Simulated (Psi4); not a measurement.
**Single-point calculation of AsH₃**

- system: AsH₃, SMILES [H][As]([H])[H]
- method: wB97M-V/6-31G*, RKS (Psi4 1.11)

The geometry comes from this level: GFN2-xTB.

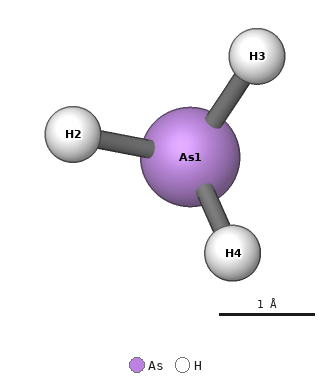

Figure 1. The input geometry (ball-and-stick view, seen on its broad side; atoms are numbered from 1 in the order of the input).

## Input (run.py)
```python
import psi4

psi4.set_memory('1600 MB')
psi4.set_num_threads(1)
psi4.set_output_file('psi4.out', False)

mol = psi4.geometry("""
0 1
As    -0.00825810     0.01046908     1.23960365
H      2.29888963    -0.05612487    -0.39296855
H     -1.10129459     2.00515060    -0.43905897
H     -1.18933693    -1.95951371    -0.40757613
units bohr
symmetry c1
""")

psi4.set_options({
    'basis': '6-31G*',
    'reference': 'rks',
    'puream': True,
    'scf_type': 'pk',
    'dft_radial_points': 15,
    'dft_spherical_points': 26,
})

energy_value, wavefunction = psi4.energy('wb97m-v', molecule=mol, return_wfn=True)
print(f'wb97m-v energy: {energy_value:.10f} Eh')
```

Launched with:
```bash
python run.py
```

## The program's output
```
Psi4 1.11 release

   => Loading Basis Set <=

    Name: 6-31G*
    Role: ORBITAL
    Keyword: BASIS

         ---------------------------------------------------------
                                   SCF
                              RKS Reference
                        1 Threads,   1525 MiB Core
         ---------------------------------------------------------

  ==> Geometry <==

    Molecular point group: c1
    Full point group: C1

    Geometry (in Bohr), charge = 0, multiplicity = 1:

       Center              X                  Y                   Z               Mass
    ------------   -----------------  -----------------  -----------------  -----------------
         AS          -0.000427107062     0.000541702658     0.064112000610    74.921594570000
         H            2.306720622938    -0.066052247342    -1.568460199390     1.007825032230
         H           -1.093463597062     1.995223222658    -1.614550619390     1.007825032230
         H           -1.181505937062    -1.969441087342    -1.583067779390     1.007825032230

  Running in c1 symmetry.

  Rotational constants: A =      3.79597  B =      3.78518  C =      3.78198 [cm^-1]
  Rotational constants: A = 113800.44096  B = 113476.70672  C = 113380.87964 [MHz]
  Nuclear repulsion =   35.776758224529289

  Charge       = 0
  Multiplicity = 1
  Electrons    = 36
  Nalpha       = 18
  Nbeta        = 18

  ==> Algorithm <==

  SCF Algorithm Type is PK.
  DIIS enabled.
  MOM disabled.
  Fractional occupation disabled.
  Guess Type is SAD.
  Energy threshold   = 1.00e-06
  Density threshold  = 1.00e-06
  Integral threshold = 1.00e-12

  ==> Primary Basis <==

  Basis Set: 6-31G*
    Blend: 6-31G*
    Number of shells: 18
    Number of basis functions: 38
    Number of Cartesian functions: 41
    Spherical Harmonics?: true
    Max angular momentum: 2

  ==> DFT Potential <==

   => LibXC <=

    Version 7.1.2

   => Composite Functional: WB97M-V <=

    wB97M-V Hyb-GGA Exchange-Correlation Functional

    Deriv               =              1
    GGA                 =           TRUE
    Meta                =           TRUE

    Exchange Hybrid     =           TRUE
    MP2 Hybrid          =          FALSE

   => Exchange-Correlation Functionals <=

    1.0000   wB97M-V exchange-correlation functional

   => Exact (HF) Exchange <=

    0.8500            HF,LR [omega = 0.3000]
    0.1500               HF

   => LibXC Density Thresholds  <==

    XC_HYB_MGGA_XC_WB97M_V:  1.00E-13

   => VV10 Non-Local Parameters <=

    VV10 B              =     6.0000E+00
    VV10 C              =     1.0000E-02

   => Molecular Quadrature <=

    Radial Scheme          =       TREUTLER
    Pruning Scheme         =           NONE
    Nuclear Scheme         =       TREUTLER

    Blocking Scheme        =         OCTREE
    BS radius alpha        =              1
    Pruning alpha          =              1
    Radial Points          =             15
    Spherical Points       =             26
    Total Points           =           1526
    Total Blocks           =             22
    Max Points             =            167
    Max Functions          =             38
    Weights Tolerance      =       1.00E-15

  ==> Integral Setup <==

  Using in-core PK algorithm.
   Calculation information:
      Number of atoms:                   4
      Number of AO shells:              18
      Number of primitives:             55
      Number of atomic orbitals:        41
      Number of basis functions:        38

      Integral cutoff                 1.00e-12
      Number of threads:                 1

  Performing in-core PK
  Using 824733 doubles for integral storage.
  We computed 14706 shell quartets total.
  Whereas there are 14706 unique shell quartets.

  Computing range-separated integrals for PK
  We computed 14706 wK shell quartets total.
  Whereas there are 14706 wK unique shell quartets.

  ==> DiskJK: Disk-Based J/K Matrices <==

    J tasked:                  Yes
    K tasked:                  Yes
    wK tasked:                 Yes
    Omega:               3.000E-01
    Memory [MiB]:             1140
    Schwarz Cutoff:          1E-12

  Cached 100.0% of DFT collocation blocks in 0.004 [GiB].

  Minimum eigenvalue in the overlap matrix is 1.6182856559E-02.
  Reciprocal condition number of the overlap matrix is 4.3284847938E-03.
    Using symmetric orthogonalization.

  ==> Pre-Iterations <==

  SCF Guess: Superposition of Atomic Densities via on-the-fly atomic UHF (no occupation information).

   -------------------------
    Irrep   Nso     Nmo
   -------------------------
     A         38      38
   -------------------------
    Total      38      38
   -------------------------

  ==> Iterations <==

                        Total Energy        Delta E     RMS |[F,P]|

   @RKS iter SAD: -2233.86490890154391   -2.23386e+03   0.00000e+00
   @RKS iter   1: -2236.07474950766118   -2.20984e+00   6.43061e-02 DIIS/ADIIS
   @RKS iter   2: -2236.23523696987286   -1.60487e-01   6.75635e-02 DIIS/ADIIS
   @RKS iter   3: -2237.15567582919994   -9.20439e-01   4.01287e-03 DIIS/ADIIS
   @RKS iter   4: -2237.15876491957897   -3.08909e-03   4.25912e-04 DIIS/ADIIS
   @RKS iter   5: -2237.15895922643267   -1.94307e-04   4.95007e-05 DIIS
   @RKS iter   6: -2237.15896302536703   -3.79893e-06   1.06101e-05 DIIS
   @RKS iter   7: -2237.15896315304462   -1.27678e-07   1.02693e-06 DIIS
   @RKS iter   8: -2237.15896315522377   -2.17915e-09   1.06588e-07 DIIS
  Energy and wave function converged.

  ==> Post-Iterations <==

   Electrons on quadrature grid:
      Ntotal   =   35.9071728990 ; deviation = -9.283e-02

    Orbital Energies [Eh]
    ---------------------

    Doubly Occupied:

       1A   -427.154691     2A    -53.799297     3A    -48.150989
       4A    -48.150967     5A    -48.149882     6A     -7.178669
       7A     -5.231032     8A     -5.230917     9A     -5.226302
      10A     -1.745714    11A     -1.745393    12A     -1.741958
      13A     -1.741767    14A     -1.739489    15A     -0.759541
      16A     -0.456542    17A     -0.456199    18A     -0.371243

    Virtual:

      19A      0.107719    20A      0.107817    21A      0.186360
      22A      0.281934    23A      0.300992    24A      0.301540
      25A      0.387018    26A      0.580082    27A      0.581383
      28A      0.583427    29A      0.697580    30A      0.697919
      31A      1.093854    32A      1.173998    33A      1.178880
      34A      3.918495    35A      3.919110    36A      3.923657
      37A      4.087709    38A      4.088068

    Final Occupation by Irrep:
              A
    DOCC [    18 ]
    NA   [    18 ]
    NB   [    18 ]

  @RKS Final Energy: -2237.15896315522377

   => Energetics <=

    Nuclear Repulsion Energy =             35.7767582245292886
    One-Electron Energy =               -3186.7967303798950525
    Two-Electron Energy =                 980.4752653850455317
    DFT Exchange-Correlation Energy =     -66.7648413024245713
    Empirical Dispersion Energy =           0.0000000000000000
    VV10 Nonlocal Energy =                  0.1505849175208016
    Total Energy =                      -2237.1589631552237734

Computation Completed

Properties will be evaluated at   0.000000,   0.000000,   0.000000 [a0]

Properties computed using the SCF density matrix

 Multipole Moments:

 ------------------------------------------------------------------------------------
     Multipole            Electronic (a.u.)      Nuclear  (a.u.)        Total (a.u.)
 ------------------------------------------------------------------------------------

 L = 1.  Multiply by 2.5417464519 to convert [e a0] to [Debye]
 Dipole X            :         -0.0201007            0.0176566           -0.0024441
 Dipole Y            :          0.0168147           -0.0223939           -0.0055792
 Dipole Z            :          2.4198483           -2.6503826           -0.2305343
 Magnitude           :                                                    0.2306147

 ------------------------------------------------------------------------------------

	total time  =         23 seconds =       0.38 minutes
```

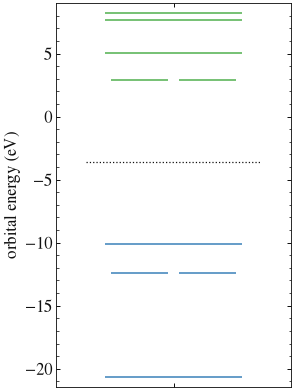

Figure 2. Orbital energies near the frontier; the dotted line parts filled from empty levels, and levels within 0.02 eV of each other stand side by side. Highest filled −10.10 eV, lowest empty 2.93 eV, 13.03 eV apart.

## Key numbers

```json
{"quantity": "outcome", "value": "converged"}
{"quantity": "total energy", "value": "−2237.158963 hartree"}
{"quantity": "basis functions", "value": "38"}
{"quantity": "HOMO", "value": "−10.10 eV"}
{"quantity": "LUMO", "value": "2.93 eV"}
{"quantity": "dipole moment", "value": "0.59 D"}
{"quantity": "hardware", "value": "1 thread of Intel Xeon @ 2.90GHz (Ice Lake), 16 GiB of memory available, shared host"}
{"quantity": "wall time", "value": "24 s"}
{"quantity": "peak memory", "value": "0.21 GiB"}
```

These settings are looser than, or depart from, a standard set-up, so the numbers are not reference values for this system.
